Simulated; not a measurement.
```sh
dft run in.yaml --threads 2 --pin off --events-out ev --progress --plain --max-ram 4352MiB
```

```yaml
crystal:
  periodic: [false, false, false]
  atoms:
    - {symbol: O, position_ang: [0.070989, -0.490743, 0.803654]}
    - {symbol: B, position_ang: [0.170367, -1.194373, 1.959318]}
    - {symbol: Si, position_ang: [-0.046962, 0.329195, -0.540026]}
    - {symbol: H, position_ang: [-0.821761, -0.277490, -1.630895]}
    - {symbol: H, position_ang: [0.627365, 1.633401, -0.592049]}
basis:
  gaussian: {orbitals: def2-TZVPP}
total_charge: 1
hamiltonian: {xc: {name: wB97M-V}}
```

Describe the molecule in this file.

The species is BH2OSi(+). This geometry has C2v symmetry. All atoms lie on one plane. Coordination: 1 O linear; 1 Si trigonal planar.

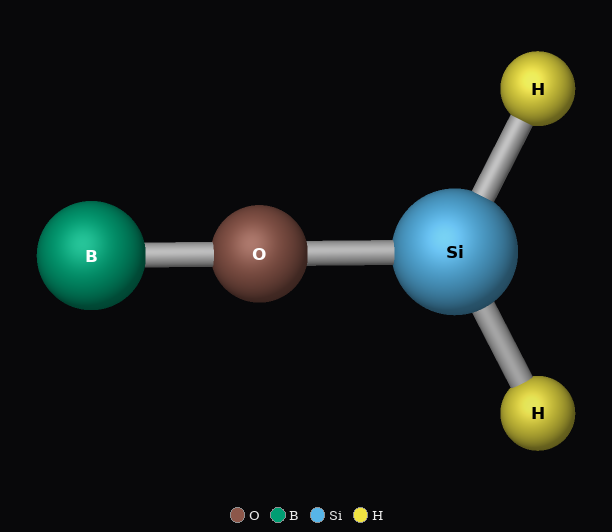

The wB97M-V/def2-TZVPP run behind this (5 atoms in its input) needed 4.2 s on 2 threads of Arm Neoverse V2. The host was shared, so the time is rough. The program was a development build.
